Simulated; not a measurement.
# Run report: ZnCl₂, molecular dynamics (part 1 of 3)

- system: ZnCl₂
- method: RKS PBE0/def2-SVP

It belongs to a series of runs on one base structure; here: dynamics from the start. Figures and captions count atoms from 1; the log counts them from 0 in places.

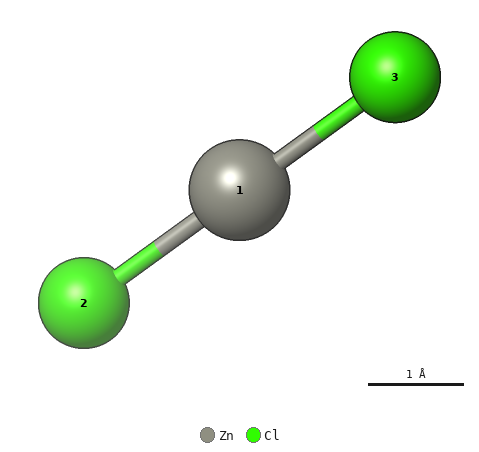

Fig. 1: The structure as given in the input (ball-and-stick view, seen at an oblique angle; atoms are numbered from 1 in the order of the input). Sticks mark near contacts. Bond lengths as drawn: Cl–Zn 2.10 Å.

### The input
```yaml
crystal:
  periodic: [false, false, false]
  atoms:
    - { symbol: Zn, position_ang: [0.0, 0.0, 0.0] }
    - { symbol: Cl, position_ang: [0.0, 0.0, 2.096909] }
    - { symbol: Cl, position_ang: [0.0, 0.0, -2.096909] }
basis:
  gaussian: { orbitals: def2-SVP }
hamiltonian:
  xc: pbe0
md:
  timestep: 2.0
  n_steps: 250
  ensemble: nve
  temperature: 2000.0
  initial_velocities: maxwell_boltzmann
  seed: 240362
```

Run on 1 thread of Arm Neoverse V1, 24 GiB of memory available, shared host.

Command:
```bash
dft run input.yaml --threads 1 --pin off --max-ram 2048MiB --backend cpu --events-out ev --progress --plain --runs-dir out
```

### Output
```
Engine: dft, aarch64-unknown-linux-gnu
Functional definition: PBE0
  parameter a = 0.25
  parameter kappa = 0.804
  parameter beta = 0.06672455060314922
  exchange = (1 - a)*pbe_x(kappa = kappa, mu = beta*pi^2/3) + a*exact_x
  correlation = pbe_c(beta = beta)
655 factors; integrals over basis functions are off by at most 2.0e-4 eV
mean field evaluation 1: about -73436.1942 eV, gradient 3.2e1 eV
mean field evaluation 2: about -73434.6820 eV, gradient 4.5e1 eV
mean field evaluation 4: about -73438.1658 eV, gradient 6.8e-1 eV
mean field evaluation 8: about -73438.2317 eV, gradient 3.3e-2 eV
mean field -73438.23165700 eV, -2698.8052351733 hartree, gradient 4.5e-5 eV, S^2 0.000000; 0 other end points of the search recorded, 0 dependent functions left out
the calculation of the forces begins
reference -73438.23168815 eV, -2698.8052363181 hartree; 32, 32 occupied and 35, 35 virtual orbitals, 655 factors
md step     0: t =     0.00 fs  T =  2000.0 K  F+E_penalty+E_count = -73438.23165700 eV  E_kin = 0.258520 eV  conserved = -73437.97313700 eV  (25 SCF iters)
these checks for a lower state are left out or cut short: starts, cluster_reference, orbital_swaps, neighbouring_geometries, increment
655 factors; integrals over basis functions are off by at most 2.0e-4 eV
mean field evaluation 16: about -73438.1596 eV, gradient 1.0e0 eV
mean field -73438.22657263 eV, -2698.8050483262 hartree, gradient 1.7e-5 eV, S^2 0.000000; 0 other end points of the search recorded, 0 dependent functions left out
the calculation of the forces begins
reference -73438.22660364 eV, -2698.8050494659 hartree; 32, 32 occupied and 35, 35 virtual orbitals, 655 factors
md step     1: t =     2.00 fs  T =  1961.4 K  F+E_penalty+E_count = -73438.22657263 eV  E_kin = 0.253533 eV  conserved = -73437.97303928 eV  (30 SCF iters)
[... from here on the SCF iterations and repeated set-up lines of each step are left out, up to the last step ...]
md step     2: t =     4.00 fs  T =  1852.5 K  F+E_penalty+E_count = -73438.21233530 eV  E_kin = 0.239454 eV  conserved = -73437.97288178 eV  (30 SCF iters)
md step     3: t =     6.00 fs  T =  1690.8 K  F+E_penalty+E_count = -73438.19124243 eV  E_kin = 0.218551 eV  conserved = -73437.97269112 eV  (30 SCF iters)
md step     4: t =     8.00 fs  T =  1498.2 K  F+E_penalty+E_count = -73438.16615620 eV  E_kin = 0.193661 eV  conserved = -73437.97249482 eV  (30 SCF iters)
md step     5: t =    10.00 fs  T =  1297.9 K  F+E_penalty+E_count = -73438.14007862 eV  E_kin = 0.167763 eV  conserved = -73437.97231586 eV  (30 SCF iters)
md step     6: t =    12.00 fs  T =  1111.0 K  F+E_penalty+E_count = -73438.11578079 eV  E_kin = 0.143609 eV  conserved = -73437.97217193 eV  (30 SCF iters)
md step     7: t =    14.00 fs  T =   955.0 K  F+E_penalty+E_count = -73438.09551254 eV  E_kin = 0.123438 eV  conserved = -73437.97207469 eV  (25 SCF iters)
md step     8: t =    16.00 fs  T =   841.6 K  F+E_penalty+E_count = -73438.08080809 eV  E_kin = 0.108779 eV  conserved = -73437.97202893 eV  (25 SCF iters)
md step     9: t =    18.00 fs  T =   776.5 K  F+E_penalty+E_count = -73438.07240113 eV  E_kin = 0.100369 eV  conserved = -73437.97203233 eV  (24 SCF iters)
md step    10: t =    20.00 fs  T =   759.5 K  F+E_penalty+E_count = -73438.07025208 eV  E_kin = 0.098175 eV  conserved = -73437.97207668 eV  (24 SCF iters)
md step    11: t =    22.00 fs  T =   785.4 K  F+E_penalty+E_count = -73438.07366863 eV  E_kin = 0.101518 eV  conserved = -73437.97215021 eV  (24 SCF iters)
md step    12: t =    24.00 fs  T =   845.2 K  F+E_penalty+E_count = -73438.08148495 eV  E_kin = 0.109244 eV  conserved = -73437.97224051 eV  (25 SCF iters)
md step    13: t =    26.00 fs  T =   927.7 K  F+E_penalty+E_count = -73438.09225706 eV  E_kin = 0.119921 eV  conserved = -73437.97233611 eV  (25 SCF iters)
md step    14: t =    28.00 fs  T =  1021.3 K  F+E_penalty+E_count = -73438.10444187 eV  E_kin = 0.132013 eV  conserved = -73437.97242884 eV  (30 SCF iters)
md step    15: t =    30.00 fs  T =  1114.2 K  F+E_penalty+E_count = -73438.11653565 eV  E_kin = 0.144022 eV  conserved = -73437.97251335 eV  (31 SCF iters)
md step    16: t =    32.00 fs  T =  1195.9 K  F+E_penalty+E_count = -73438.12717065 eV  E_kin = 0.154584 eV  conserved = -73437.97258619 eV  (31 SCF iters)
md step    17: t =    34.00 fs  T =  1257.4 K  F+E_penalty+E_count = -73438.13517835 eV  E_kin = 0.162533 eV  conserved = -73437.97264530 eV  (30 SCF iters)
md step    18: t =    36.00 fs  T =  1291.6 K  F+E_penalty+E_count = -73438.13963423 eV  E_kin = 0.166946 eV  conserved = -73437.97268814 eV  (27 SCF iters)
md step    19: t =    38.00 fs  T =  1293.5 K  F+E_penalty+E_count = -73438.13990309 eV  E_kin = 0.167192 eV  conserved = -73437.97271143 eV  (30 SCF iters)
md step    20: t =    40.00 fs  T =  1260.9 K  F+E_penalty+E_count = -73438.13569439 eV  E_kin = 0.162984 eV  conserved = -73437.97271064 eV  (30 SCF iters)
md step    21: t =    42.00 fs  T =  1194.9 K  F+E_penalty+E_count = -73438.12713241 eV  E_kin = 0.154452 eV  conserved = -73437.97267997 eV  (31 SCF iters)
md step    22: t =    44.00 fs  T =  1100.3 K  F+E_penalty+E_count = -73438.11483512 eV  E_kin = 0.142220 eV  conserved = -73437.97261501 eV  (31 SCF iters)
md step    23: t =    46.00 fs  T =   986.0 K  F+E_penalty+E_count = -73438.09996747 eV  E_kin = 0.127452 eV  conserved = -73437.97251571 eV  (31 SCF iters)
md step    24: t =    48.00 fs  T =   865.2 K  F+E_penalty+E_count = -73438.08422076 eV  E_kin = 0.111830 eV  conserved = -73437.97239028 eV  (31 SCF iters)
md step    25: t =    50.00 fs  T =   753.7 K  F+E_penalty+E_count = -73438.06967538 eV  E_kin = 0.097421 eV  conserved = -73437.97225453 eV  (25 SCF iters)
md step    26: t =    52.00 fs  T =   668.5 K  F+E_penalty+E_count = -73438.05853954 eV  E_kin = 0.086407 eV  conserved = -73437.97213217 eV  (25 SCF iters)
md step    27: t =    54.00 fs  T =   624.5 K  F+E_penalty+E_count = -73438.05277387 eV  E_kin = 0.080722 eV  conserved = -73437.97205142 eV  (24 SCF iters)
md step    28: t =    56.00 fs  T =   631.4 K  F+E_penalty+E_count = -73438.05365746 eV  E_kin = 0.081619 eV  conserved = -73437.97203820 eV  (24 SCF iters)
md step    29: t =    58.00 fs  T =   690.8 K  F+E_penalty+E_count = -73438.06139765 eV  E_kin = 0.089290 eV  conserved = -73437.97210812 eV  (24 SCF iters)
md step    30: t =    60.00 fs  T =   794.1 K  F+E_penalty+E_count = -73438.07490342 eV  E_kin = 0.102643 eV  conserved = -73437.97226078 eV  (25 SCF iters)
md step    31: t =    62.00 fs  T =   923.2 K  F+E_penalty+E_count = -73438.09181201 eV  E_kin = 0.119336 eV  conserved = -73437.97247605 eV  (31 SCF iters)
md step    32: t =    64.00 fs  T =  1052.8 K  F+E_penalty+E_count = -73438.10880526 eV  E_kin = 0.136087 eV  conserved = -73437.97271866 eV  (31 SCF iters)
md step    33: t =    66.00 fs  T =  1154.5 K  F+E_penalty+E_count = -73438.12216978 eV  E_kin = 0.149226 eV  conserved = -73437.97294335 eV  (30 SCF iters)
md step    34: t =    68.00 fs  T =  1202.2 K  F+E_penalty+E_count = -73438.12850419 eV  E_kin = 0.155400 eV  conserved = -73437.97310463 eV  (31 SCF iters)
md step    35: t =    70.00 fs  T =  1178.0 K  F+E_penalty+E_count = -73438.12542798 eV  E_kin = 0.152263 eV  conserved = -73437.97316530 eV  (30 SCF iters)
md step    36: t =    72.00 fs  T =  1075.8 K  F+E_penalty+E_count = -73438.11215828 eV  E_kin = 0.139055 eV  conserved = -73437.97310346 eV  (30 SCF iters)
md step    37: t =    74.00 fs  T =   904.6 K  F+E_penalty+E_count = -73438.08984524 eV  E_kin = 0.116928 eV  conserved = -73437.97291689 eV  (27 SCF iters)
md step    38: t =    76.00 fs  T =   688.1 K  F+E_penalty+E_count = -73438.06157036 eV  E_kin = 0.088938 eV  conserved = -73437.97263188 eV  (30 SCF iters)
md step    39: t =    78.00 fs  T =   461.2 K  F+E_penalty+E_count = -73438.03191486 eV  E_kin = 0.059613 eV  conserved = -73437.97230203 eV  (31 SCF iters)
md step    40: t =    80.00 fs  T =   263.9 K  F+E_penalty+E_count = -73438.00611356 eV  E_kin = 0.034115 eV  conserved = -73437.97199892 eV  (24 SCF iters)
md step    41: t =    82.00 fs  T =   132.7 K  F+E_penalty+E_count = -73437.98894485 eV  E_kin = 0.017152 eV  conserved = -73437.97179332 eV  (24 SCF iters)
md step    42: t =    84.00 fs  T =    92.1 K  F+E_penalty+E_count = -73437.98363904 eV  E_kin = 0.011905 eV  conserved = -73437.97173405 eV  (23 SCF iters)
md step    43: t =    86.00 fs  T =   149.3 K  F+E_penalty+E_count = -73437.99113053 eV  E_kin = 0.019299 eV  conserved = -73437.97183117 eV  (23 SCF iters)
md step    44: t =    88.00 fs  T =   292.8 K  F+E_penalty+E_count = -73438.00989713 eV  E_kin = 0.037844 eV  conserved = -73437.97205359 eV  (24 SCF iters)
md step    45: t =    90.00 fs  T =   495.7 K  F+E_penalty+E_count = -73438.03642139 eV  E_kin = 0.064079 eV  conserved = -73437.97234233 eV  (24 SCF iters)
md step    46: t =    92.00 fs  T =   723.0 K  F+E_penalty+E_count = -73438.06608444 eV  E_kin = 0.093453 eV  conserved = -73437.97263130 eV  (30 SCF iters)
md step    47: t =    94.00 fs  T =   938.5 K  F+E_penalty+E_count = -73438.09418236 eV  E_kin = 0.121316 eV  conserved = -73437.97286655 eV  (30 SCF iters)
md step    48: t =    96.00 fs  T =  1112.2 K  F+E_penalty+E_count = -73438.11677662 eV  E_kin = 0.143760 eV  conserved = -73437.97301661 eV  (30 SCF iters)
md step    49: t =    98.00 fs  T =  1223.4 K  F+E_penalty+E_count = -73438.13121197 eV  E_kin = 0.158138 eV  conserved = -73437.97307368 eV  (30 SCF iters)
md step    50: t =   100.00 fs  T =  1262.8 K  F+E_penalty+E_count = -73438.13627792 eV  E_kin = 0.163231 eV  conserved = -73437.97304739 eV  (30 SCF iters)
md step    51: t =   102.00 fs  T =  1231.2 K  F+E_penalty+E_count = -73438.13210168 eV  E_kin = 0.159147 eV  conserved = -73437.97295503 eV  (30 SCF iters)
md step    52: t =   104.00 fs  T =  1137.9 K  F+E_penalty+E_count = -73438.11989841 eV  E_kin = 0.147082 eV  conserved = -73437.97281670 eV  (30 SCF iters)
md step    53: t =   106.00 fs  T =   998.0 K  F+E_penalty+E_count = -73438.10165971 eV  E_kin = 0.129006 eV  conserved = -73437.97265336 eV  (30 SCF iters)
md step    54: t =   108.00 fs  T =   830.4 K  F+E_penalty+E_count = -73438.07982709 eV  E_kin = 0.107343 eV  conserved = -73437.97248381 eV  (31 SCF iters)
md step    55: t =   110.00 fs  T =   655.0 K  F+E_penalty+E_count = -73438.05699234 eV  E_kin = 0.084669 eV  conserved = -73437.97232316 eV  (25 SCF iters)
md step    56: t =   112.00 fs  T =   491.0 K  F+E_penalty+E_count = -73438.03564494 eV  E_kin = 0.063461 eV  conserved = -73437.97218416 eV  (24 SCF iters)
md step    57: t =   114.00 fs  T =   355.0 K  F+E_penalty+E_count = -73438.01796123 eV  E_kin = 0.045885 eV  conserved = -73437.97207655 eV  (28 SCF iters)
md step    58: t =   116.00 fs  T =   260.2 K  F+E_penalty+E_count = -73438.00563778 eV  E_kin = 0.033631 eV  conserved = -73437.97200713 eV  (24 SCF iters)
md step    59: t =   118.00 fs  T =   215.0 K  F+E_penalty+E_count = -73437.99977564 eV  E_kin = 0.027797 eV  conserved = -73437.97197905 eV  (25 SCF iters)
md step    60: t =   120.00 fs  T =   223.1 K  F+E_penalty+E_count = -73438.00082561 eV  E_kin = 0.028834 eV  conserved = -73437.97199124 eV  (23 SCF iters)
md step    61: t =   122.00 fs  T =   282.8 K  F+E_penalty+E_count = -73438.00859819 eV  E_kin = 0.036559 eV  conserved = -73437.97203939 eV  (24 SCF iters)
md step    62: t =   124.00 fs  T =   388.5 K  F+E_penalty+E_count = -73438.02232970 eV  E_kin = 0.050213 eV  conserved = -73437.97211678 eV  (25 SCF iters)
md step    63: t =   126.00 fs  T =   530.5 K  F+E_penalty+E_count = -73438.04078951 eV  E_kin = 0.068574 eV  conserved = -73437.97221511 eV  (25 SCF iters)
md step    64: t =   128.00 fs  T =   696.9 K  F+E_penalty+E_count = -73438.06241081 eV  E_kin = 0.090085 eV  conserved = -73437.97232630 eV  (25 SCF iters)
md step    65: t =   130.00 fs  T =   874.1 K  F+E_penalty+E_count = -73438.08542523 eV  E_kin = 0.112983 eV  conserved = -73437.97244264 eV  (25 SCF iters)
md step    66: t =   132.00 fs  T =  1047.8 K  F+E_penalty+E_count = -73438.10799282 eV  E_kin = 0.135436 eV  conserved = -73437.97255706 eV  (31 SCF iters)
md step    67: t =   134.00 fs  T =  1204.2 K  F+E_penalty+E_count = -73438.12832324 eV  E_kin = 0.155660 eV  conserved = -73437.97266317 eV  (31 SCF iters)
md step    68: t =   136.00 fs  T =  1330.9 K  F+E_penalty+E_count = -73438.14478990 eV  E_kin = 0.172036 eV  conserved = -73437.97275393 eV  (30 SCF iters)
md step    69: t =   138.00 fs  T =  1417.5 K  F+E_penalty+E_count = -73438.15604809 eV  E_kin = 0.183227 eV  conserved = -73437.97282108 eV  (31 SCF iters)
md step    70: t =   140.00 fs  T =  1456.9 K  F+E_penalty+E_count = -73438.16117159 eV  E_kin = 0.188318 eV  conserved = -73437.97285353 eV  (30 SCF iters)
md step    71: t =   142.00 fs  T =  1446.5 K  F+E_penalty+E_count = -73438.15981829 eV  E_kin = 0.186978 eV  conserved = -73437.97284000 eV  (30 SCF iters)
md step    72: t =   144.00 fs  T =  1389.6 K  F+E_penalty+E_count = -73438.15239361 eV  E_kin = 0.179621 eV  conserved = -73437.97277236 eV  (30 SCF iters)
md step    73: t =   146.00 fs  T =  1295.9 K  F+E_penalty+E_count = -73438.14015790 eV  E_kin = 0.167509 eV  conserved = -73437.97264939 eV  (31 SCF iters)
md step    74: t =   148.00 fs  T =  1181.7 K  F+E_penalty+E_count = -73438.12522369 eV  E_kin = 0.152743 eV  conserved = -73437.97248023 eV  (31 SCF iters)
md step    75: t =   150.00 fs  T =  1068.4 K  F+E_penalty+E_count = -73438.11039211 eV  E_kin = 0.138105 eV  conserved = -73437.97228686 eV  (31 SCF iters)
md step    76: t =   152.00 fs  T =   980.0 K  F+E_penalty+E_count = -73438.09878654 eV  E_kin = 0.126681 eV  conserved = -73437.97210530 eV  (25 SCF iters)
md step    77: t =   154.00 fs  T =   938.5 K  F+E_penalty+E_count = -73438.09328892 eV  E_kin = 0.121311 eV  conserved = -73437.97197824 eV  (25 SCF iters)
md step    78: t =   156.00 fs  T =   958.9 K  F+E_penalty+E_count = -73438.09588787 eV  E_kin = 0.123945 eV  conserved = -73437.97194307 eV  (27 SCF iters)
md step    79: t =   158.00 fs  T =  1045.2 K  F+E_penalty+E_count = -73438.10711785 eV  E_kin = 0.135099 eV  conserved = -73437.97201923 eV  (25 SCF iters)
md step    80: t =   160.00 fs  T =  1188.1 K  F+E_penalty+E_count = -73438.12577544 eV  E_kin = 0.153575 eV  conserved = -73437.97220034 eV  (31 SCF iters)
md step    81: t =   162.00 fs  T =  1366.1 K  F+E_penalty+E_count = -73438.14903161 eV  E_kin = 0.176578 eV  conserved = -73437.97245370 eV  (30 SCF iters)
md step    82: t =   164.00 fs  T =  1548.9 K  F+E_penalty+E_count = -73438.17294231 eV  E_kin = 0.200214 eV  conserved = -73437.97272846 eV  (30 SCF iters)
md step    83: t =   166.00 fs  T =  1704.1 K  F+E_penalty+E_count = -73438.19323782 eV  E_kin = 0.220269 eV  conserved = -73437.97296841 eV  (30 SCF iters)
md step    84: t =   168.00 fs  T =  1803.1 K  F+E_penalty+E_count = -73438.20619786 eV  E_kin = 0.233073 eV  conserved = -73437.97312484 eV  (30 SCF iters)
md step    85: t =   170.00 fs  T =  1827.7 K  F+E_penalty+E_count = -73438.20941279 eV  E_kin = 0.236248 eV  conserved = -73437.97316488 eV  (30 SCF iters)
md step    86: t =   172.00 fs  T =  1773.2 K  F+E_penalty+E_count = -73438.20228714 eV  E_kin = 0.229208 eV  conserved = -73437.97307947 eV  (30 SCF iters)
md step    87: t =   174.00 fs  T =  1650.2 K  F+E_penalty+E_count = -73438.18619003 eV  E_kin = 0.213308 eV  conserved = -73437.97288213 eV  (30 SCF iters)
md step    88: t =   176.00 fs  T =  1482.4 K  F+E_penalty+E_count = -73438.16422839 eV  E_kin = 0.191618 eV  conserved = -73437.97261055 eV  (30 SCF iters)
md step    89: t =   178.00 fs  T =  1302.3 K  F+E_penalty+E_count = -73438.14065201 eV  E_kin = 0.168331 eV  conserved = -73437.97232110 eV  (30 SCF iters)
md step    90: t =   180.00 fs  T =  1144.3 K  F+E_penalty+E_count = -73438.11998610 eV  E_kin = 0.147911 eV  conserved = -73437.97207474 eV  (30 SCF iters)
md step    91: t =   182.00 fs  T =  1037.9 K  F+E_penalty+E_count = -73438.10607992 eV  E_kin = 0.134156 eV  conserved = -73437.97192396 eV  (25 SCF iters)
md step    92: t =   184.00 fs  T =  1001.1 K  F+E_penalty+E_count = -73438.10129738 eV  E_kin = 0.129400 eV  conserved = -73437.97189717 eV  (25 SCF iters)
md step    93: t =   186.00 fs  T =  1037.3 K  F+E_penalty+E_count = -73438.10607424 eV  E_kin = 0.134083 eV  conserved = -73437.97199106 eV  (25 SCF iters)
md step    94: t =   188.00 fs  T =  1135.5 K  F+E_penalty+E_count = -73438.11895481 eV  E_kin = 0.146781 eV  conserved = -73437.97217395 eV  (25 SCF iters)
md step    95: t =   190.00 fs  T =  1273.9 K  F+E_penalty+E_count = -73438.13706230 eV  E_kin = 0.164664 eV  conserved = -73437.97239813 eV  (30 SCF iters)
md step    96: t =   192.00 fs  T =  1425.1 K  F+E_penalty+E_count = -73438.15682007 eV  E_kin = 0.184205 eV  conserved = -73437.97261549 eV  (30 SCF iters)
md step    97: t =   194.00 fs  T =  1562.0 K  F+E_penalty+E_count = -73438.17469417 eV  E_kin = 0.201905 eV  conserved = -73437.97278920 eV  (27 SCF iters)
md step    98: t =   196.00 fs  T =  1662.4 K  F+E_penalty+E_count = -73438.18777660 eV  E_kin = 0.214877 eV  conserved = -73437.97289939 eV  (30 SCF iters)
md step    99: t =   198.00 fs  T =  1711.1 K  F+E_penalty+E_count = -73438.19412012 eV  E_kin = 0.221178 eV  conserved = -73437.97294184 eV  (30 SCF iters)
md step   100: t =   200.00 fs  T =  1701.3 K  F+E_penalty+E_count = -73438.19282959 eV  E_kin = 0.219906 eV  conserved = -73437.97292397 eV  (30 SCF iters)
md step   101: t =   202.00 fs  T =  1633.3 K  F+E_penalty+E_count = -73438.18397743 eV  E_kin = 0.211120 eV  conserved = -73437.97285776 eV  (30 SCF iters)
md step   102: t =   204.00 fs  T =  1513.8 K  F+E_penalty+E_count = -73438.16843326 eV  E_kin = 0.195677 eV  conserved = -73437.97275625 eV  (31 SCF iters)
md step   103: t =   206.00 fs  T =  1354.1 K  F+E_penalty+E_count = -73438.14766070 eV  E_kin = 0.175027 eV  conserved = -73437.97263325 eV  (30 SCF iters)
md step   104: t =   208.00 fs  T =  1168.2 K  F+E_penalty+E_count = -73438.12350794 eV  E_kin = 0.151008 eV  conserved = -73437.97250035 eV  (30 SCF iters)
md step   105: t =   210.00 fs  T =   972.1 K  F+E_penalty+E_count = -73438.09802226 eV  E_kin = 0.125656 eV  conserved = -73437.97236676 eV  (30 SCF iters)
md step   106: t =   212.00 fs  T =   781.8 K  F+E_penalty+E_count = -73438.07329200 eV  E_kin = 0.101051 eV  conserved = -73437.97224089 eV  (25 SCF iters)
md step   107: t =   214.00 fs  T =   612.5 K  F+E_penalty+E_count = -73438.05130045 eV  E_kin = 0.079169 eV  conserved = -73437.97213127 eV  (24 SCF iters)
```

Time and hardware: the PBE0/def2-SVP dynamics run behind this (3 atoms in its input) took 9 min of wall time on one thread of Arm Neoverse V1. The machine was shared, and the program was a development build.
